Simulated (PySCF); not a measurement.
**Single-point calculation of C6H12O**

C6H12O, SMILES OC1CCCCC1, computed with PBE0/def2-TZVP single-point energy, IEF-PCM cyclohexane (PySCF 2.14.0).

The geometry comes from this level: PBE0-D3(BJ)/def2-SVP.

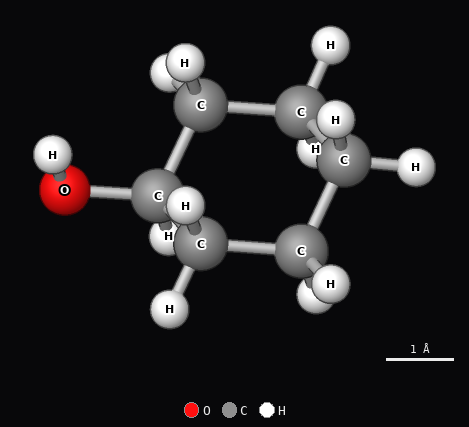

*The input geometry (ball-and-stick view, seen at a tilt).*

Bond lengths as drawn: C–C 1.53 Å, C–H 1.10 to 1.11 Å, C–O 1.41 Å and H–O 0.96 Å.

## The input
```
{"job": {"xc": "PBE0", "basis": "def2-TZVP", "solvent": "cyclohexane", "kind": "sp"}, "charge": 0, "multiplicity": 1}
O      2.642879    -0.028129    -0.141292
C      1.263141    -0.095721    -0.402410
C      0.570970     1.246736    -0.190632
C     -0.921241     1.173690    -0.496932
C     -1.602747     0.074389     0.311699
C     -0.917118    -1.272196     0.103082
C      0.575402    -1.190732     0.406726
H      2.749497     0.198063     0.789435
H      1.185012    -0.358414    -1.473200
H      1.071572     2.011662    -0.805259
H      0.714884     1.545324     0.866123
H     -1.058838     0.969290    -1.574305
H     -1.398668     2.148289    -0.306242
H     -1.565373     0.337574     1.384723
H     -2.670275     0.007580     0.046128
H     -1.391400    -2.048986     0.724230
H     -1.055301    -1.590384    -0.946233
H      0.719401    -0.966899     1.481787
H      1.078400    -2.151884     0.215110
```

The first line tells a small driver script what to run in PySCF; the rest is the geometry in Å.

Hardware: 1 CPU thread, shared host.

Command:
```bash
OMP_NUM_THREADS=1 python <driver script> task.json out
```

## Output
```
coarse grid: 15048 points
cycle   1  E = -310.7648602596  dE =  7.585e-01  |g| = 6.774e-01  |ddm| = 3.011e+00
cycle   2  E = -310.7006929259  dE =  6.417e-02  |g| = 9.140e-01  |ddm| = 2.590e+00
cycle   3  E = -310.8585030805  dE = -1.578e-01  |g| = 7.244e-02  |ddm| = 1.987e+00
cycle   4  E = -310.8591592095  dE = -6.561e-04  |g| = 4.159e-02  |ddm| = 9.739e-02
cycle   5  E = -310.8595354206  dE = -3.762e-04  |g| = 8.004e-03  |ddm| = 3.984e-02
cycle   6  E = -310.8595495163  dE = -1.410e-05  |g| = 1.371e-03  |ddm| = 1.008e-02
cycle   7  E = -310.8595498951  dE = -3.788e-07  |g| = 4.724e-04  |ddm| = 1.318e-03
final grid: 142920 points
cycle   8  E = -310.8460427444  dE = -1.164e-04  |g| = 9.714e-03  |ddm| = 1.215e-01
cycle   9  E = -310.8460245540  dE =  1.819e-05  |g| = 1.340e-02  |ddm| = 2.064e-02
cycle  10  E = -310.8460634418  dE = -3.889e-05  |g| = 1.212e-03  |ddm| = 1.105e-02
cycle  11  E = -310.8460636867  dE = -2.448e-07  |g| = 4.020e-04  |ddm| = 1.870e-03
cycle  12  E = -310.8460637171  dE = -3.042e-08  |g| = 1.030e-04  |ddm| = 6.335e-04
cycle  13  E = -310.8460637193  dE = -2.221e-09  |g| = 8.660e-06  |ddm| = 1.409e-04
cycle  14  E = -310.8460637193  dE = -1.342e-11  |g| = 3.239e-06  |ddm| = 1.665e-05
```

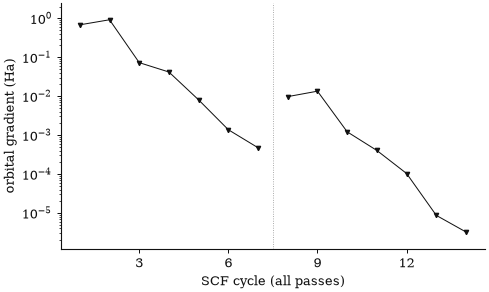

*Convergence of the self-consistent field: orbital gradient against the SCF cycle. The dotted line marks the change from a coarse to the final integration grid.*

The first 7 cycles use a coarse grid, the final grid takes over at cycle 8, and the field converges after 14 cycles in all.

```
converged SCF energy = -310.8460637193
```

## Key numbers

| quantity | value |
| --- | --- |
| outcome | converged |
| total energy | −310.846064 hartree |
| HOMO | −7.49 eV |
| LUMO | 1.24 eV |
| dipole moment | 1.90 D |
| wall time | 30 s |
| peak memory | 1.1 GiB |

Hardware: one thread of Arm Neoverse V2. The machine was shared with other jobs.
